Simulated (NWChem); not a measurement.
**the pair CH3ClSi···CH3FO, step by step**

Wanted: a single-point energy (singlet C2H6ClFOSi, B97-D/6-31G*), then a single-point energy (singlet CH3ClSi, B97-D/6-31G*), then a single-point energy (singlet CH3FO, B97-D/6-31G*), then a single-point energy (singlet CH3ClSi, B97-D/6-31G*), then the energy (singlet CH3FO, B97-D/6-31G*) of C2H6ClFOSi and its partners. 

The calculation is run with NWChem 7.3.0.

## 1. The system as given

C2H6ClFOSi has 12 atoms, charge 0, and is taken as a singlet. The two molecules were placed rigidly side by side, at 0.8 times their contact distance; the pair isn't optimised.

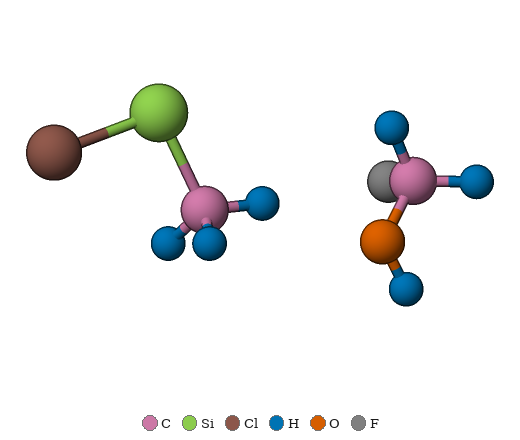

Viewed from a chosen angle; carbon pink, silicon green, chlorine brown, hydrogen blue, oxygen orange, fluorine grey.

## 2. The energy at B97-D/6-31G(d) (spherical functions) (run 1)

job.nw reads:

```
start job
title "C2H6ClFOSi"
memory 2200 mb
charge 0

geometry units angstroms noautosym nocenter noautoz
C       -0.427900       0.386880      -0.169400
Si       0.221200      -0.631420       1.280800
Cl       1.850700      -1.523220       0.316200
H        0.346800       1.076480      -0.523700
H       -1.315700       0.960580       0.107800
H       -0.675100      -0.269320      -1.011700
O       -2.609850       2.734770      -0.043940
C       -3.516690       2.504840       0.956380
F       -4.430210       1.537510       0.586200
H       -3.046970       3.188440      -0.770650
H       -4.100910       3.395270       1.216480
H       -2.962980       2.128070       1.817620
end

basis spherical bse
C library 6-31G*
Si library 6-31G*
Cl library 6-31G*
H library 6-31G*
O library 6-31G*
F library 6-31G*
end

dft
xc becke97-d
grid fine
convergence energy 1e-08
maxiter 100
mulliken
print low
end

task dft energy
```

Run with:

```console
$ nwchem job.nw > job.out
```

Log (excerpt; [...] marks lines left out):

```text
[...]
 d= 0,ls=0.0,diis     1  -1004.2727176696 -1.32D+03  1.52D-02  1.00D+00     3.4
[...]
 d= 0,ls=0.0,diis    11  -1004.3921290964 -5.25D-10  1.20D-07  2.11D-10    27.7
         Total DFT energy =    -1004.392129096437
      One electron energy =    -2014.882013912366
           Coulomb energy =      776.340418196487
    Exchange-Corr. energy =      -81.289466276896
 Nuclear repulsion energy =      315.447512365291
    Dispersion correction =       -0.008579468954
[...]
      Total Density - Mulliken Population Analysis
     ---------------------------------------------
    Atom       Charge   Shell Charges
 -----------   ------   -------------------------------------------------------
    1 C    6     6.74   2.00  0.67  2.12  0.70  1.23  0.02
    2 Si  14    13.61   2.00  2.00  5.96  1.23  1.36  0.65  0.28  0.12
    3 Cl  17    17.27   2.00  2.00  5.98  1.42  3.66  0.54  1.66  0.02
    4 H    1     0.81   0.52  0.29
    5 H    1     0.78   0.52  0.26
    6 H    1     0.81   0.52  0.29
    7 O    8     8.57   2.00  0.91  2.95  0.95  1.74  0.03
    8 C    6     5.77   2.00  0.70  1.96  0.41  0.59  0.10
    9 F    9     9.33   2.00  0.94  3.32  1.03  2.02  0.01
   10 H    1     0.59   0.49  0.10
[...]
```

Wall time 29 s (1 thread of Intel Xeon Platinum 8488C (Sapphire Rapids), shared host); peak memory 0.12 GiB.

## 3. CH3ClSi: a single-point energy at B97-D/6-31G(d) (spherical functions) (run 2)

sp.nw reads:

```
start sp
title "CH3ClSi energy"
memory total 2200 mb

geometry units au noautosym nocenter noautoz
C   -0.80861381   0.73109724  -0.32011961
Si   0.41800742  -1.19321087   2.42036122
Cl   3.49731614  -2.87846863   0.59753140
H    0.65535702   2.03425238  -0.98964957
H   -2.48631266   1.81523312   0.20371248
H   -1.27575411  -0.50894104  -1.91183592
end

basis spherical bse
* library 6-31G*
end

dft
xc becke97-d
grid fine
convergence energy 1e-08
maxiter 100
mulliken
print low
end

task dft energy
```

Run with:

```console
$ nwchem sp.nw > sp.out
```

Log (excerpt; [...] marks lines left out):

```text
[...]
 d= 0,ls=0.0,diis     1   -789.5209261558 -9.18D+02  1.92D-02  2.55D-01     1.2
[...]
 d= 0,ls=0.0,diis    10   -789.5576091341 -3.72D-09  7.05D-07  1.36D-09     8.7
         Total DFT energy =     -789.557609134060
      One electron energy =    -1345.129208461455
           Coulomb energy =      483.158631466237
    Exchange-Corr. energy =      -55.736877893714
 Nuclear repulsion energy =      128.153233337520
    Dispersion correction =       -0.003387582649
[...]
      Total Density - Mulliken Population Analysis
     ---------------------------------------------
    Atom       Charge   Shell Charges
 -----------   ------   -------------------------------------------------------
    1 C    6     6.72   2.00  0.68  2.12  0.69  1.21  0.02
    2 Si  14    13.59   2.00  2.00  5.96  1.23  1.36  0.65  0.27  0.12
    3 Cl  17    17.26   2.00  2.00  5.98  1.42  3.66  0.54  1.66  0.02
    4 H    1     0.80   0.52  0.29
    5 H    1     0.82   0.52  0.29
    6 H    1     0.80   0.52  0.29
[...]
```

Run time: 9.3 s. Hardware: 1 thread of Intel Xeon Platinum 8488C (Sapphire Rapids), shared host; peak memory 0.11 GiB.

## 4. CH3FO: the energy at B97-D/6-31G(d) (spherical functions) (run 3)

job.nw reads:

```
echo
start job
memory total 2200 mb

geometry units atomic noautosym nocenter noautoz
  O     -4.93190173     5.16796631    -0.08303457
  C     -6.64558097     4.73346159     1.80729627
  F     -8.37188357     2.90547281     1.10775745
  H     -5.75793881     6.02527836    -1.45631744
  H     -7.74959676     6.41613042     2.29881404
  H     -5.59922071     4.02146947     3.43480400
end

basis "ao basis" spherical bse
  * library 6-31G*
end

dft
  xc becke97-d
  grid fine
  convergence energy 1e-08
  iterations 100
  mulliken
  print low
end

task dft
```

Run with:

```console
$ nwchem job.nw > job.out
```

Log (excerpt; [...] marks lines left out):

```text
[...]
 d= 0,ls=0.0,diis     1   -214.7495486172 -2.94D+02  2.42D-02  7.49D-01     0.7
[...]
 d= 0,ls=0.0,diis    10   -214.8324595618 -7.45D-09  7.07D-07  2.29D-09     4.6
         Total DFT energy =     -214.832459561751
      One electron energy =     -453.993659783331
           Coulomb energy =      185.274468958787
    Exchange-Corr. energy =      -25.551298499979
 Nuclear repulsion energy =       79.440235827139
    Dispersion correction =       -0.002206064367
[...]
      Total Density - Mulliken Population Analysis
     ---------------------------------------------
    Atom       Charge   Shell Charges
 -----------   ------   -------------------------------------------------------
    1 O    8     8.58   2.00  0.91  2.94  0.95  1.75  0.03
    2 C    6     5.76   2.00  0.70  1.96  0.41  0.59  0.10
    3 F    9     9.33   2.00  0.94  3.32  1.03  2.03  0.01
    4 H    1     0.60   0.49  0.11
    5 H    1     0.88   0.55  0.33
    6 H    1     0.86   0.55  0.30
[...]
```

It took 5.1 s on 1 thread of Intel Xeon Platinum 8488C (Sapphire Rapids), shared host; peak memory 0.11 GiB.

## 5. CH3ClSi among ghost functions: the energy at B97-D/6-31G(d) (spherical functions, with ghost functions) (run 4)

mymol.nw reads:

```
start mymol
memory stack 880 mb heap 220 mb global 1100 mb

geometry units angstroms noautosym nocenter noautoz
 C       -0.427900       0.386880      -0.169400
 Si       0.221200      -0.631420       1.280800
 Cl       1.850700      -1.523220       0.316200
 H        0.346800       1.076480      -0.523700
 H       -1.315700       0.960580       0.107800
 H       -0.675100      -0.269320      -1.011700
 bqO     -2.609850     2.734770    -0.043940
 bqC     -3.516690     2.504840     0.956380
 bqF     -4.430210     1.537510     0.586200
 bqH     -3.046970     3.188440    -0.770650
 bqH     -4.100910     3.395270     1.216480
 bqH     -2.962980     2.128070     1.817620
end

basis spherical bse
 C library 6-31G*
 Si library 6-31G*
 Cl library 6-31G*
 H library 6-31G*
 bqO library O 6-31G*
 bqC library C 6-31G*
 bqF library F 6-31G*
 bqH library H 6-31G*
end

dft
 xc becke97-d
 grid fine
 convergence energy 1e-08
 maxiter 100
 mulliken
 noprint "final vectors analysis"
end

task dft energy
```

Run with:

```console
$ nwchem mymol.nw > mymol.out
```

Log (excerpt; [...] marks lines left out):

```text
[...]
          Wavefunction type:  closed shell.
          No. of atoms     :    12
          No. of electrons :    40
[...]
          Charge           :     0
          Spin multiplicity:     1
[...]
          AO basis - number of functions:   104
[...]
              XC Information
              --------------
                   Becke 97-D Method XC Functional
                  Becke 1997-D Exchange Functional  1.000
                Becke 1997-D Correlation Potential  1.000
[...]
 d= 0,ls=0.0,diis     1   -789.5212214974 -9.18D+02  1.03D-02  2.56D-01     2.9
[...]
 d= 0,ls=0.0,diis    10   -789.5579073451 -3.83D-09  3.83D-07  1.39D-09    24.5
         Total DFT energy =     -789.557907345149
      One electron energy =    -1345.119871813079
           Coulomb energy =      483.148122671390
    Exchange-Corr. energy =      -55.736013221094
 Nuclear repulsion energy =      128.153242599150
    Dispersion correction =       -0.003387581516
[...]
      Total Density - Mulliken Population Analysis
     ---------------------------------------------
    Atom       Charge   Shell Charges
 -----------   ------   -------------------------------------------------------
    1 C    6     6.73   2.00  0.68  2.12  0.70  1.22  0.02
    2 Si  14    13.59   2.00  2.00  5.96  1.23  1.36  0.65  0.27  0.12
    3 Cl  17    17.26   2.00  2.00  5.98  1.42  3.66  0.54  1.66  0.02
    4 H    1     0.80   0.52  0.29
    5 H    1     0.80   0.53  0.28
    6 H    1     0.80   0.52  0.29
    7 X    0     0.00  -0.00 -0.00 -0.00 -0.00  0.00  0.00
    8 X    0     0.00  -0.00 -0.00 -0.00  0.00  0.00 -0.00
    9 X    0    -0.00  -0.00 -0.00 -0.00 -0.00 -0.00 -0.00
   10 X    0     0.00  -0.00  0.00
[...]
```

Wall time 25 s (1 thread of Intel Xeon Platinum 8488C (Sapphire Rapids), shared host); peak memory 0.12 GiB.

## 6. CH3FO among ghost functions: a single-point energy at B97-D/6-31G(d) (spherical functions, with ghost functions) (run 5)

job.nw reads:

```
start job
title "CH3FO"
memory total 2200 mb

geometry units bohr noautosym nocenter noautoz
  O  -4.93190173  5.16796631 -0.08303457
  C  -6.64558097  4.73346159  1.80729627
  F  -8.37188357  2.90547281  1.10775745
  H  -5.75793881  6.02527836 -1.45631744
  H  -7.74959676  6.41613042  2.29881404
  H  -5.59922071  4.02146947  3.43480400
  bqC     -0.808614     0.731097    -0.320120
  bqSi     0.418007    -1.193211     2.420361
  bqCl     3.497316    -2.878469     0.597531
  bqH      0.655357     2.034252    -0.989650
  bqH     -2.486313     1.815233     0.203712
  bqH     -1.275754    -0.508941    -1.911836
end

basis spherical bse
  O library 6-31G*
  C library 6-31G*
  F library 6-31G*
  H library 6-31G*
  bqC library C 6-31G*
  bqSi library Si 6-31G*
  bqCl library Cl 6-31G*
  bqH library H 6-31G*
end

dft
  xc becke97-d
  grid fine
  convergence energy 1e-08
  iterations 100
  mulliken
  noprint "final vectors analysis"
end

task dft energy
```

Run with:

```console
$ nwchem job.nw > job.out
```

Log (excerpt; [...] marks lines left out):

```text
[...]
          Wavefunction type:  closed shell.
          No. of atoms     :    12
          No. of electrons :    26
[...]
          Charge           :     0
          Spin multiplicity:     1
[...]
          AO basis - number of functions:   104
[...]
              XC Information
              --------------
                   Becke 97-D Method XC Functional
                  Becke 1997-D Exchange Functional  1.000
                Becke 1997-D Correlation Potential  1.000
[...]
 d= 0,ls=0.0,diis     1   -214.7506919413 -2.94D+02  1.12D-02  7.50D-01     2.6
[...]
 d= 0,ls=0.0,diis    10   -214.8339079684 -7.67D-09  3.25D-07  2.20D-09    22.3
         Total DFT energy =     -214.833907968424
      One electron energy =     -453.957514348136
           Coulomb energy =      185.232478517291
    Exchange-Corr. energy =      -25.546901900352
 Nuclear repulsion energy =       79.440235827139
    Dispersion correction =       -0.002206064367
[...]
      Total Density - Mulliken Population Analysis
     ---------------------------------------------
    Atom       Charge   Shell Charges
 -----------   ------   -------------------------------------------------------
    1 O    8     8.57   2.00  0.91  2.94  0.95  1.74  0.03
    2 C    6     5.76   2.00  0.70  1.96  0.40  0.59  0.10
    3 F    9     9.33   2.00  0.94  3.32  1.03  2.03  0.01
    4 H    1     0.59   0.49  0.11
    5 H    1     0.88   0.55  0.33
    6 H    1     0.85   0.55  0.30
    7 X    0    -0.00   0.00  0.00 -0.00 -0.00  0.00  0.00
    8 X    0     0.00  -0.00  0.00 -0.00 -0.00  0.00  0.00  0.00 -0.00
    9 X    0    -0.00  -0.00  0.00 -0.00 -0.00 -0.00 -0.00 -0.00 -0.00
   10 X    0     0.00  -0.00  0.00
[...]
```

Run time: 23 s. Hardware: 1 thread of Intel Xeon Platinum 8488C (Sapphire Rapids), shared host; peak memory 0.12 GiB.

## 7. Outcome

| quantity | value |
| --- | --- |
| run 1, B97-D/6-31G*: total energy | -1004.39213 Eh |
| run 1, B97-D/6-31G*: dispersion energy | -22.53 kJ/mol |
| CH3ClSi: total energy | -789.55761 Eh |
| CH3ClSi: dispersion energy | -8.89 kJ/mol |
| CH3FO: total energy | -214.83246 Eh |
| CH3FO: dispersion energy | -5.79 kJ/mol |
| CH3ClSi among ghost functions: total energy | -789.55791 Eh |
| CH3ClSi among ghost functions: dipole moment | 1.99 D |
| CH3ClSi among ghost functions: dispersion energy | -8.89 kJ/mol |
| CH3FO among ghost functions: total energy | -214.83391 Eh |
| CH3FO among ghost functions: dipole moment | 1.79 D |
| CH3FO among ghost functions: dispersion energy | -5.79 kJ/mol |
| interaction energy of the rigid parts CH3ClSi and CH3FO (parts in their own basis; closest atoms 2.20 Å apart) | -0.056 eV |
| interaction energy of the rigid parts CH3ClSi and CH3FO (parts in the whole basis, counterpoise; closest atoms 2.20 Å apart) | -0.009 eV |

In words: The interaction energy of the rigid parts CH3ClSi and CH3FO (parts in their own basis; closest atoms 2.20 Å apart) is −0.06 eV (−1.3 kcal/mol): the parts attract. Without counterpoise this holds the superposition error of the basis. The interaction energy of the rigid parts CH3ClSi and CH3FO (parts in the whole basis, counterpoise; closest atoms 2.20 Å apart) is −0.01 eV (−0.2 kcal/mol). The basis-set superposition error is 4.6 kJ/mol. Mulliken charges (CH3ClSi) run from -0.72 on C1 to +0.41 on Si2.
